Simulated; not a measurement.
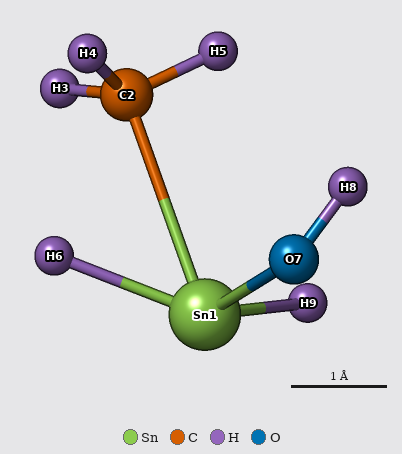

**Figure 1.** The starting structure (ball-and-stick view, seen at a tilt; atoms are numbered from 1 in the order of the input). Sticks mark near contacts. Bond lengths as drawn: C–H 1.10 Å, C–Sn 2.52 Å, H–O 0.97 Å, H–Sn 1.71 to 1.72 Å and O–Sn 2.01 Å.

**Molecular dynamics, with input and output: CH₆OSn (part 1 of 3)**

- system: CH₆OSn
- method: RKS B3LYP/def2-SVP

It belongs to a series of runs on one base structure; here: dynamics from the highest image of the converged band. Figures and captions count atoms from 1; the log counts them from 0 in places.

### The input
```yaml
crystal:
  periodic: [false, false, false]
  atoms:
    - { symbol: Sn, position_ang: [0.205856, -0.344904, -0.551871] }
    - { symbol: C, position_ang: [0.988531, -0.028221, 1.821185] }
    - { symbol: H, position_ang: [1.455096, -0.90356, 2.291737] }
    - { symbol: H, position_ang: [1.648896, 0.847817, 1.837103] }
    - { symbol: H, position_ang: [0.018551, 0.192781, 2.286242] }
    - { symbol: H, position_ang: [1.740135, -0.584652, 0.15616] }
    - { symbol: O, position_ang: [-0.230729, 1.602069, -0.825084] }
    - { symbol: H, position_ang: [-0.778032, 1.934791, -0.098763] }
    - { symbol: H, position_ang: [-1.174602, -1.167921, 0.073189] }
basis:
  gaussian: { orbitals: def2-SVP }
hamiltonian:
  xc: b3lyp
md:
  timestep: 0.5
  n_steps: 200
  ensemble: nve
  temperature: 100.0
  initial_velocities: maxwell_boltzmann
  seed: 9394
```

Machine: 2 threads of Arm Neoverse V1, 24 GiB of memory available, shared host.

Launched with:
```bash
dft run input.yaml --threads 2 --pin off --max-ram 3072MiB --backend cpu --events-out ev --progress --plain --runs-dir out
```

### What the program printed
```
Engine: dft, aarch64-unknown-linux-gnu
Functional definition: B3LYP
  parameter a0 = 0.2
  parameter ax = 0.72
  parameter ac = 0.81
  exchange = (1 - a0 - ax)*slater_x + ax*b88_x + a0*exact_x
  correlation = (1 - ac)*vwn_rpa_c + ac*lyp_c
1003 factors; integrals over basis functions are off by at most 2.9e-4 eV
mean field evaluation 1: about -8996.9519 eV, gradient 7.4e1 eV
mean field evaluation 2: about -8950.3191 eV, gradient 1.5e2 eV
mean field evaluation 4: about -9008.3630 eV, gradient 2.5e1 eV
mean field evaluation 8: about -9010.1796 eV, gradient 2.5e-1 eV
mean field evaluation 16: about -9010.1798 eV, gradient 2.3e-5 eV
mean field -9010.17984543 eV, -331.1180020004 hartree, gradient 2.3e-5 eV, S^2 0.000000; 0 other end points of the search recorded, 0 dependent functions left out
the calculation of the forces begins
reference -9010.18008208 eV, -331.1180106969 hartree; 21, 21 occupied and 63, 63 virtual orbitals, 1003 factors
md step     0: t =     0.00 fs  T =   100.0 K  F+E_penalty+E_count = -9010.17984543 eV  E_kin = 0.090482 eV  conserved = -9010.08936343 eV  (27 SCF iters)
these checks for a lower state are left out or cut short: starts, cluster_reference, orbital_swaps, neighbouring_geometries, increment
1003 factors; integrals over basis functions are off by at most 3.0e-4 eV
mean field -9010.17702722 eV, -331.1178984331 hartree, gradient 2.3e-5 eV, S^2 0.000000; 0 other end points of the search recorded, 0 dependent functions left out
the calculation of the forces begins
reference -9010.17726365 eV, -331.1179071218 hartree; 21, 21 occupied and 63, 63 virtual orbitals, 1003 factors
md step     1: t =     0.50 fs  T =    97.0 K  F+E_penalty+E_count = -9010.17702722 eV  E_kin = 0.087734 eV  conserved = -9010.08929314 eV  (31 SCF iters)
[... from here on the SCF iterations and repeated set-up lines of each step are left out, up to the last step ...]
md step     2: t =     1.00 fs  T =    88.9 K  F+E_penalty+E_count = -9010.16956076 eV  E_kin = 0.080432 eV  conserved = -9010.08912838 eV  (26 SCF iters)
md step     3: t =     1.50 fs  T =    78.5 K  F+E_penalty+E_count = -9010.15997410 eV  E_kin = 0.071040 eV  conserved = -9010.08893455 eV  (25 SCF iters)
md step     4: t =     2.00 fs  T =    69.1 K  F+E_penalty+E_count = -9010.15127138 eV  E_kin = 0.062489 eV  conserved = -9010.08878277 eV  (25 SCF iters)
md step     5: t =     2.50 fs  T =    63.1 K  F+E_penalty+E_count = -9010.14582421 eV  E_kin = 0.057103 eV  conserved = -9010.08872073 eV  (24 SCF iters)
md step     6: t =     3.00 fs  T =    61.7 K  F+E_penalty+E_count = -9010.14462089 eV  E_kin = 0.055866 eV  conserved = -9010.08875538 eV  (26 SCF iters)
md step     7: t =     3.50 fs  T =    64.4 K  F+E_penalty+E_count = -9010.14714111 eV  E_kin = 0.058284 eV  conserved = -9010.08885721 eV  (26 SCF iters)
md step     8: t =     4.00 fs  T =    69.4 K  F+E_penalty+E_count = -9010.15179947 eV  E_kin = 0.062819 eV  conserved = -9010.08898085 eV  (25 SCF iters)
md step     9: t =     4.50 fs  T =    74.7 K  F+E_penalty+E_count = -9010.15665489 eV  E_kin = 0.067570 eV  conserved = -9010.08908512 eV  (24 SCF iters)
md step    10: t =     5.00 fs  T =    78.4 K  F+E_penalty+E_count = -9010.16007415 eV  E_kin = 0.070932 eV  conserved = -9010.08914189 eV  (25 SCF iters)
md step    11: t =     5.50 fs  T =    79.6 K  F+E_penalty+E_count = -9010.16119561 eV  E_kin = 0.072060 eV  conserved = -9010.08913552 eV  (25 SCF iters)
md step    12: t =     6.00 fs  T =    78.6 K  F+E_penalty+E_count = -9010.16018136 eV  E_kin = 0.071119 eV  conserved = -9010.08906204 eV  (26 SCF iters)
md step    13: t =     6.50 fs  T =    76.6 K  F+E_penalty+E_count = -9010.15826035 eV  E_kin = 0.069326 eV  conserved = -9010.08893385 eV  (24 SCF iters)
md step    14: t =     7.00 fs  T =    75.9 K  F+E_penalty+E_count = -9010.15750029 eV  E_kin = 0.068715 eV  conserved = -9010.08878524 eV  (25 SCF iters)
md step    15: t =     7.50 fs  T =    79.1 K  F+E_penalty+E_count = -9010.16024797 eV  E_kin = 0.071581 eV  conserved = -9010.08866718 eV  (26 SCF iters)
md step    16: t =     8.00 fs  T =    88.1 K  F+E_penalty+E_count = -9010.16834149 eV  E_kin = 0.079717 eV  conserved = -9010.08862418 eV  (26 SCF iters)
md step    17: t =     8.50 fs  T =   103.6 K  F+E_penalty+E_count = -9010.18244760 eV  E_kin = 0.093783 eV  conserved = -9010.08866431 eV  (31 SCF iters)
md step    18: t =     9.00 fs  T =   125.1 K  F+E_penalty+E_count = -9010.20195970 eV  E_kin = 0.113213 eV  conserved = -9010.08874681 eV  (31 SCF iters)
md step    19: t =     9.50 fs  T =   151.2 K  F+E_penalty+E_count = -9010.22562149 eV  E_kin = 0.136818 eV  conserved = -9010.08880306 eV  (31 SCF iters)
md step    20: t =    10.00 fs  T =   181.0 K  F+E_penalty+E_count = -9010.25256279 eV  E_kin = 0.163786 eV  conserved = -9010.08877654 eV  (26 SCF iters)
md step    21: t =    10.50 fs  T =   215.0 K  F+E_penalty+E_count = -9010.28316125 eV  E_kin = 0.194512 eV  conserved = -9010.08864968 eV  (31 SCF iters)
md step    22: t =    11.00 fs  T =   255.2 K  F+E_penalty+E_count = -9010.31933546 eV  E_kin = 0.230897 eV  conserved = -9010.08843887 eV  (30 SCF iters)
md step    23: t =    11.50 fs  T =   305.2 K  F+E_penalty+E_count = -9010.36433879 eV  E_kin = 0.276172 eV  conserved = -9010.08816662 eV  (30 SCF iters)
md step    24: t =    12.00 fs  T =   369.8 K  F+E_penalty+E_count = -9010.42243934 eV  E_kin = 0.334596 eV  conserved = -9010.08784356 eV  (30 SCF iters)
md step    25: t =    12.50 fs  T =   454.6 K  F+E_penalty+E_count = -9010.49877219 eV  E_kin = 0.411300 eV  conserved = -9010.08747186 eV  (30 SCF iters)
md step    26: t =    13.00 fs  T =   566.1 K  F+E_penalty+E_count = -9010.59931435 eV  E_kin = 0.512241 eV  conserved = -9010.08707306 eV  (29 SCF iters)
md step    27: t =    13.50 fs  T =   711.6 K  F+E_penalty+E_count = -9010.73059931 eV  E_kin = 0.643869 eV  conserved = -9010.08673033 eV  (29 SCF iters)
md step    28: t =    14.00 fs  T =   897.3 K  F+E_penalty+E_count = -9010.89856490 eV  E_kin = 0.811913 eV  conserved = -9010.08665189 eV  (29 SCF iters)
md step    29: t =    14.50 fs  T =  1125.5 K  F+E_penalty+E_count = -9011.10564824 eV  E_kin = 1.018384 eV  conserved = -9010.08726459 eV  (28 SCF iters)
md step    30: t =    15.00 fs  T =  1387.6 K  F+E_penalty+E_count = -9011.34485935 eV  E_kin = 1.255539 eV  conserved = -9010.08932007 eV  (28 SCF iters)
md step    31: t =    15.50 fs  T =  1653.0 K  F+E_penalty+E_count = -9011.58958124 eV  E_kin = 1.495703 eV  conserved = -9010.09387779 eV  (28 SCF iters)
md step    32: t =    16.00 fs  T =  1854.9 K  F+E_penalty+E_count = -9011.78010435 eV  E_kin = 1.678362 eV  conserved = -9010.10174283 eV  (29 SCF iters)
md step    33: t =    16.50 fs  T =  1885.3 K  F+E_penalty+E_count = -9011.81715442 eV  E_kin = 1.705885 eV  conserved = -9010.11126976 eV  (29 SCF iters)
md step    34: t =    17.00 fs  T =  1638.5 K  F+E_penalty+E_count = -9011.59658929 eV  E_kin = 1.482569 eV  conserved = -9010.11401987 eV  (30 SCF iters)
md step    35: t =    17.50 fs  T =  1151.2 K  F+E_penalty+E_count = -9011.13846109 eV  E_kin = 1.041630 eV  conserved = -9010.09683085 eV  (29 SCF iters)
md step    36: t =    18.00 fs  T =   745.4 K  F+E_penalty+E_count = -9010.74354926 eV  E_kin = 0.674411 eV  conserved = -9010.06913804 eV  (29 SCF iters)
md step    37: t =    18.50 fs  T =   816.7 K  F+E_penalty+E_count = -9010.81014092 eV  E_kin = 0.739008 eV  conserved = -9010.07113300 eV  (29 SCF iters)
md step    38: t =    19.00 fs  T =  1339.3 K  F+E_penalty+E_count = -9011.31113212 eV  E_kin = 1.211843 eV  conserved = -9010.09928913 eV  (28 SCF iters)
md step    39: t =    19.50 fs  T =  1903.9 K  F+E_penalty+E_count = -9011.83691822 eV  E_kin = 1.722661 eV  conserved = -9010.11425734 eV  (29 SCF iters)
md step    40: t =    20.00 fs  T =  2215.4 K  F+E_penalty+E_count = -9012.11534683 eV  E_kin = 2.004525 eV  conserved = -9010.11082175 eV  (30 SCF iters)
md step    41: t =    20.50 fs  T =  2252.2 K  F+E_penalty+E_count = -9012.14002521 eV  E_kin = 2.037849 eV  conserved = -9010.10217648 eV  (29 SCF iters)
md step    42: t =    21.00 fs  T =  2113.3 K  F+E_penalty+E_count = -9012.00761850 eV  E_kin = 1.912195 eV  conserved = -9010.09542374 eV  (29 SCF iters)
md step    43: t =    21.50 fs  T =  1894.7 K  F+E_penalty+E_count = -9011.80580455 eV  E_kin = 1.714350 eV  conserved = -9010.09145462 eV  (29 SCF iters)
md step    44: t =    22.00 fs  T =  1657.8 K  F+E_penalty+E_count = -9011.58937166 eV  E_kin = 1.500023 eV  conserved = -9010.08934837 eV  (29 SCF iters)
md step    45: t =    22.50 fs  T =  1437.0 K  F+E_penalty+E_count = -9011.38849487 eV  E_kin = 1.300245 eV  conserved = -9010.08825027 eV  (29 SCF iters)
md step    46: t =    23.00 fs  T =  1250.8 K  F+E_penalty+E_count = -9011.21941663 eV  E_kin = 1.131749 eV  conserved = -9010.08766772 eV  (30 SCF iters)
md step    47: t =    23.50 fs  T =  1109.3 K  F+E_penalty+E_count = -9011.09103447 eV  E_kin = 1.003674 eV  conserved = -9010.08736000 eV  (31 SCF iters)
md step    48: t =    24.00 fs  T =  1017.9 K  F+E_penalty+E_count = -9011.00819655 eV  E_kin = 0.920983 eV  conserved = -9010.08721360 eV  (31 SCF iters)
md step    49: t =    24.50 fs  T =   979.3 K  F+E_penalty+E_count = -9010.97327310 eV  E_kin = 0.886101 eV  conserved = -9010.08717230 eV  (31 SCF iters)
md step    50: t =    25.00 fs  T =   994.4 K  F+E_penalty+E_count = -9010.98695797 eV  E_kin = 0.899753 eV  conserved = -9010.08720536 eV  (31 SCF iters)
md step    51: t =    25.50 fs  T =  1062.6 K  F+E_penalty+E_count = -9011.04874324 eV  E_kin = 0.961448 eV  conserved = -9010.08729488 eV  (30 SCF iters)
md step    52: t =    26.00 fs  T =  1182.3 K  F+E_penalty+E_count = -9011.15724005 eV  E_kin = 1.069805 eV  conserved = -9010.08743503 eV  (29 SCF iters)
md step    53: t =    26.50 fs  T =  1351.3 K  F+E_penalty+E_count = -9011.31033966 eV  E_kin = 1.222694 eV  conserved = -9010.08764591 eV  (30 SCF iters)
md step    54: t =    27.00 fs  T =  1566.0 K  F+E_penalty+E_count = -9011.50499668 eV  E_kin = 1.416987 eV  conserved = -9010.08800982 eV  (29 SCF iters)
md step    55: t =    27.50 fs  T =  1820.7 K  F+E_penalty+E_count = -9011.73610347 eV  E_kin = 1.647366 eV  conserved = -9010.08873700 eV  (29 SCF iters)
md step    56: t =    28.00 fs  T =  2103.4 K  F+E_penalty+E_count = -9011.99349986 eV  E_kin = 1.903224 eV  conserved = -9010.09027572 eV  (29 SCF iters)
md step    57: t =    28.50 fs  T =  2389.7 K  F+E_penalty+E_count = -9012.25569630 eV  E_kin = 2.162279 eV  conserved = -9010.09341686 eV  (28 SCF iters)
md step    58: t =    29.00 fs  T =  2630.6 K  F+E_penalty+E_count = -9012.47936032 eV  E_kin = 2.380219 eV  conserved = -9010.09914177 eV  (29 SCF iters)
md step    59: t =    29.50 fs  T =  2742.0 K  F+E_penalty+E_count = -9012.58836409 eV  E_kin = 2.480985 eV  conserved = -9010.10737954 eV  (29 SCF iters)
md step    60: t =    30.00 fs  T =  2618.7 K  F+E_penalty+E_count = -9012.48291964 eV  E_kin = 2.369408 eV  conserved = -9010.11351139 eV  (30 SCF iters)
md step    61: t =    30.50 fs  T =  2222.2 K  F+E_penalty+E_count = -9012.11660410 eV  E_kin = 2.010720 eV  conserved = -9010.10588448 eV  (29 SCF iters)
md step    62: t =    31.00 fs  T =  1737.2 K  F+E_penalty+E_count = -9011.65235581 eV  E_kin = 1.571834 eV  conserved = -9010.08052214 eV  (29 SCF iters)
md step    63: t =    31.50 fs  T =  1550.1 K  F+E_penalty+E_count = -9011.46966090 eV  E_kin = 1.402597 eV  conserved = -9010.06706340 eV  (29 SCF iters)
md step    64: t =    32.00 fs  T =  1840.3 K  F+E_penalty+E_count = -9011.75230108 eV  E_kin = 1.665181 eV  conserved = -9010.08712015 eV  (29 SCF iters)
md step    65: t =    32.50 fs  T =  2335.1 K  F+E_penalty+E_count = -9012.22227196 eV  E_kin = 2.112823 eV  conserved = -9010.10944934 eV  (29 SCF iters)
md step    66: t =    33.00 fs  T =  2671.7 K  F+E_penalty+E_count = -9012.53008025 eV  E_kin = 2.417408 eV  conserved = -9010.11267212 eV  (29 SCF iters)
md step    67: t =    33.50 fs  T =  2730.0 K  F+E_penalty+E_count = -9012.57545099 eV  E_kin = 2.470163 eV  conserved = -9010.10528845 eV  (30 SCF iters)
md step    68: t =    34.00 fs  T =  2577.6 K  F+E_penalty+E_count = -9012.42969806 eV  E_kin = 2.332284 eV  conserved = -9010.09741407 eV  (29 SCF iters)
md step    69: t =    34.50 fs  T =  2321.2 K  F+E_penalty+E_count = -9012.19248380 eV  E_kin = 2.100293 eV  conserved = -9010.09219039 eV  (29 SCF iters)
md step    70: t =    35.00 fs  T =  2040.2 K  F+E_penalty+E_count = -9011.93538384 eV  E_kin = 1.846051 eV  conserved = -9010.08933261 eV  (29 SCF iters)
md step    71: t =    35.50 fs  T =  1780.7 K  F+E_penalty+E_count = -9011.69917454 eV  E_kin = 1.611249 eV  conserved = -9010.08792531 eV  (29 SCF iters)
md step    72: t =    36.00 fs  T =  1566.3 K  F+E_penalty+E_count = -9011.50449917 eV  E_kin = 1.417226 eV  conserved = -9010.08727367 eV  (30 SCF iters)
md step    73: t =    36.50 fs  T =  1408.2 K  F+E_penalty+E_count = -9011.36115117 eV  E_kin = 1.274166 eV  conserved = -9010.08698531 eV  (29 SCF iters)
md step    74: t =    37.00 fs  T =  1311.5 K  F+E_penalty+E_count = -9011.27357990 eV  E_kin = 1.186707 eV  conserved = -9010.08687314 eV  (29 SCF iters)
md step    75: t =    37.50 fs  T =  1278.4 K  F+E_penalty+E_count = -9011.24357435 eV  E_kin = 1.156718 eV  conserved = -9010.08685645 eV  (29 SCF iters)
md step    76: t =    38.00 fs  T =  1309.1 K  F+E_penalty+E_count = -9011.27143510 eV  E_kin = 1.184536 eV  conserved = -9010.08689877 eV  (29 SCF iters)
md step    77: t =    38.50 fs  T =  1403.1 K  F+E_penalty+E_count = -9011.35650045 eV  E_kin = 1.269509 eV  conserved = -9010.08699161 eV  (27 SCF iters)
md step    78: t =    39.00 fs  T =  1558.4 K  F+E_penalty+E_count = -9011.49725808 eV  E_kin = 1.410083 eV  conserved = -9010.08717540 eV  (30 SCF iters)
md step    79: t =    39.50 fs  T =  1771.8 K  F+E_penalty+E_count = -9011.69074235 eV  E_kin = 1.603160 eV  conserved = -9010.08758234 eV  (29 SCF iters)
md step    80: t =    40.00 fs  T =  2035.9 K  F+E_penalty+E_count = -9011.93060971 eV  E_kin = 1.842116 eV  conserved = -9010.08849357 eV  (29 SCF iters)
md step    81: t =    40.50 fs  T =  2334.9 K  F+E_penalty+E_count = -9012.20310970 eV  E_kin = 2.112695 eV  conserved = -9010.09041490 eV  (29 SCF iters)
md step    82: t =    41.00 fs  T =  2636.9 K  F+E_penalty+E_count = -9012.48005727 eV  E_kin = 2.385922 eV  conserved = -9010.09413504 eV  (30 SCF iters)
md step    83: t =    41.50 fs  T =  2882.4 K  F+E_penalty+E_count = -9012.70859391 eV  E_kin = 2.608058 eV  conserved = -9010.10053561 eV  (29 SCF iters)
md step    84: t =    42.00 fs  T =  2976.1 K  F+E_penalty+E_count = -9012.80215786 eV  E_kin = 2.692820 eV  conserved = -9010.10933829 eV  (29 SCF iters)
md step    85: t =    42.50 fs  T =  2804.9 K  F+E_penalty+E_count = -9012.65347506 eV  E_kin = 2.537896 eV  conserved = -9010.11557900 eV  (30 SCF iters)
md step    86: t =    43.00 fs  T =  2333.2 K  F+E_penalty+E_count = -9012.21809650 eV  E_kin = 2.111096 eV  conserved = -9010.10700016 eV  (30 SCF iters)
md step    87: t =    43.50 fs  T =  1768.1 K  F+E_penalty+E_count = -9011.67938265 eV  E_kin = 1.599800 eV  conserved = -9010.07958219 eV  (29 SCF iters)
md step    88: t =    44.00 fs  T =  1532.8 K  F+E_penalty+E_count = -9011.45207088 eV  E_kin = 1.386902 eV  conserved = -9010.06516842 eV  (29 SCF iters)
```

Cost: the B3LYP/def2-SVP dynamics run behind this (9 atoms in its input) took 7 min on 2 threads of Arm Neoverse V1. The machine was shared, so the time is rough. The program was a development build.
